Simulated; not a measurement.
A series of calculations on BH3SCl2

Part 1: Relaxation

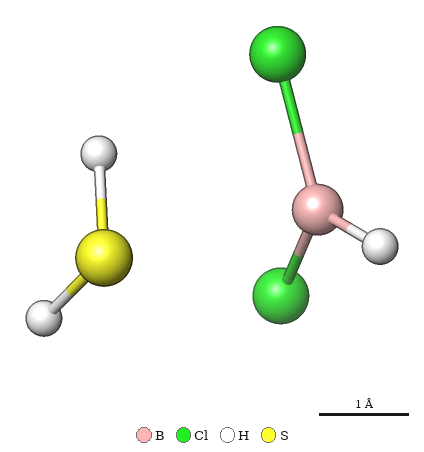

BH₃SCl₂, before the relaxation. Style: ball-and-stick. Shown at a tilt.

The run was meant to prepare an end point of a later path (reaction) calculation, from a guessed geometry; whether the relaxed structure still is that end point isn't judged here.

All numbers below come from RKS PBE0-D4/6-31G*.

Input file:
```yaml
crystal:
  periodic: [false, false, false]
  atoms:
    - { symbol: B, position_ang: [0.006246, 0.299627, 0.037322] }
    - { symbol: Cl, position_ang: [-0.062917, 0.595449, 1.832852] }
    - { symbol: H, position_ang: [1.063102, 0.204073, -0.492719] }
    - { symbol: Cl, position_ang: [-1.456026, 0.393952, -0.894629] }
    - { symbol: S, position_ang: [0.094472, -2.727832, 0.621542] }
    - { symbol: H, position_ang: [-1.122524, -2.971462, 0.110366] }
    - { symbol: H, position_ang: [-0.396553, -1.953806, 1.647965] }
basis:
  gaussian: { orbitals: "6-31G*" }
hamiltonian:
  xc: pbe0
  dispersion: d4
relax:
  f_tol: 0.03
  max_steps: 50
output:
  orbitals: {}
```

Run as
```bash
dft run input.yaml --threads 1 --pin off --max-ram 2048MiB --backend cpu --events-out ev --progress --plain --runs-dir out
```

Q: What does the optimiser find from here?

A: The atom that moves furthest after the best rigid fit is H6 (0.75 Å). By element the largest moves are H 0.75 Å, S 0.64 Å, Cl 0.46 Å, B 0.42 Å. Among the contacts that change: B1–S5 3.085 → 2.118 Å, Cl4–S5 3.801 → 3.151 Å, Cl2–S5 3.541 → 3.064 Å, B1–Cl4 1.737 → 1.813 Å. New bonds form, among them: B1–S5 (3.08 → 2.12 Å). Bond angles that change, for instance: H3–B1–Cl4 121.0° → 114.7°, Cl2–B1–H3 119.2° → 115.2°, Cl2–B1–Cl4 119.2° → 115.8°. Over 14 accepted moves (16 points after the start) the energy falls by 5.51 kcal/mol. Largest force component: 1.1 eV/Å at the start, 0.023 eV/Å at the end. The line search rejected the trial steps at points 3, 9 of the run, counted from 0.

The structure at the end:

```xyz
7

B     0.0180   -0.0946    0.1818
Cl    0.3385    0.7928    1.7315
H     0.9252   -0.1026   -0.5970
Cl   -1.6142    0.1771   -0.5583
S     0.0566   -2.1158    0.8121
H    -0.5231   -2.7103   -0.2486
H    -1.0751   -2.1066    1.5412
```

The end point in the same view:

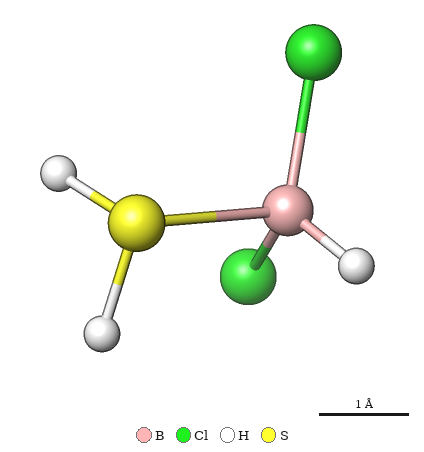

Limits of the set-up: the start holds two separate molecules, 2.6 Å apart at their closest, whose relative position is a soft coordinate.

Part 2: Relaxation

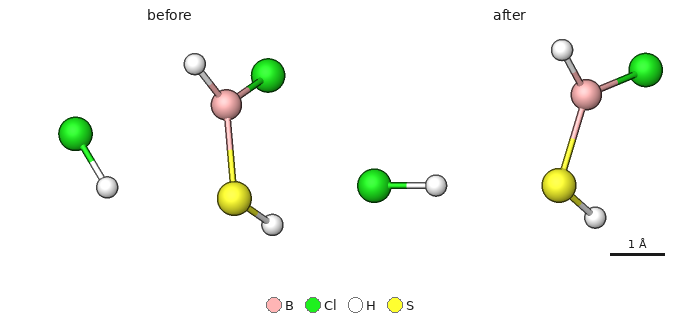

The structure of BH₃SCl₂ before (left) and after (right) a relaxation, at one scale.

A ball-and-stick model, seen face on.

The run was meant to prepare an end point of a later path (reaction) calculation, from a guessed geometry; whether the relaxed structure still is that end point isn't judged here.

Level of theory: RKS PBE0-D4/6-31G*. Set-up: no spin polarisation; force threshold 0.03 eV/Å; at most 50 steps.

What changed between the two?

Answer. After 19 accepted moves (20 points after the start) the energy has fallen by 0.128 eV. The largest force component goes from 1.1 to 0.025 eV/Å. The line search rejected the trial step at point 15 of the run, counted from 0. The atom that moves furthest after the best rigid fit is a Cl atom (1.24 Å). Largest moves by element: Cl 1.24 Å, H 0.59 Å, S 0.43 Å, B 0.43 Å. Near-neighbour distances that change, for instance: B–S 1.857 → 1.793 Å, Cl–H 1.332 → 1.294 Å, B–Cl 1.739 → 1.744 Å.

Limits of the set-up: the start holds two separate molecules, 2.6 Å apart at their closest, whose relative position is a soft coordinate.

Part 3: Path

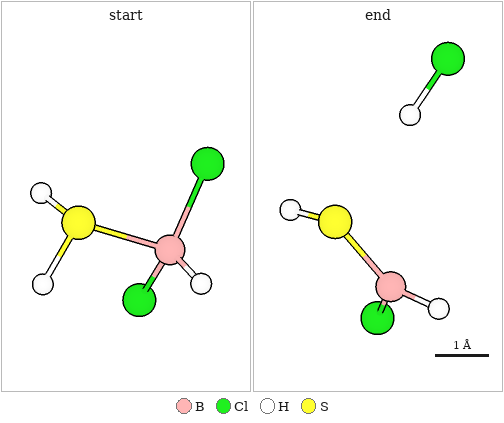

The two relaxed end points of a path for BH$_{3}$SCl$_{2}$. A ball-and-stick model, seen at a tilt.

Method: RKS PBE0-D4/6-31G* in the program.

Settings: 7 movable images; climbing image; force threshold 0.05 eV/Å; iteration limit 60.

Start:
```xyz
7

B    -0.0038   -0.0889    0.1752
Cl    0.3333    0.8060    1.7171
H     0.8852   -0.0782   -0.6241
Cl   -1.6580    0.1480   -0.5274
S     0.0917   -2.1085    0.8047
H    -0.4996   -2.7157   -0.2424
H    -1.0230   -2.1227    1.5595
```

End:
```xyz
7

B    -0.0924   -0.5192   -0.8559
Cl   -0.1011   -0.3645    3.6117
H     0.8469    0.1977   -0.9907
Cl   -1.5835   -0.1542   -1.6831
S     0.1233   -1.9467    0.2070
H    -1.1209   -2.4579    0.1230
H     0.0535   -0.9151    2.4506
```

> Predict the minimum-energy path and its barrier.

The highest point, image 4, lies 96.5 kJ/mol above the start and 72.3 kJ/mol above the end; the end is at +24.1 kJ/mol relative to the start. Breaking: B1–Cl2 (1.81 → 2.16 at the top → 4.47 Å), S5–H7 (1.35 → 1.71 at the top → 2.47 Å). Forming: Cl2–H7 (3.23 → 1.51 at the top → 1.29 Å). The band converged in 14 iterations, with a climbing image at the top. At the top, the vibrational analysis gives one imaginary mode (849i cm⁻¹), as a transition state must have.

Energies of the converged images:

```
image  path (Å)  E (kJ/mol)
    0      0.00         0.0
    1      0.68         3.7
    2      1.36         6.8
    3      2.04        23.6
    4      2.72        96.5
    5      3.38        44.0
    6      4.05        26.3
    7      4.72        24.7
    8      5.38        24.1
```

The geometry at the top of the path:

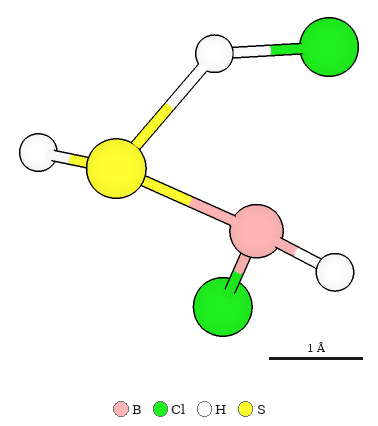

Wall time of the runs: PBE0-D4/6-31G* relaxation (2 runs, 7 atoms), 35 to 41 s each; PBE0-D4/6-31G* vibrational analysis, 61 s; PBE0-D4/6-31G* path search (7 atoms), 3.3 min. They ran on one thread of Intel Xeon 6975P-C (Granite Rapids). Each time covers all that its run computed. The hosts were shared, and the program was a development build.
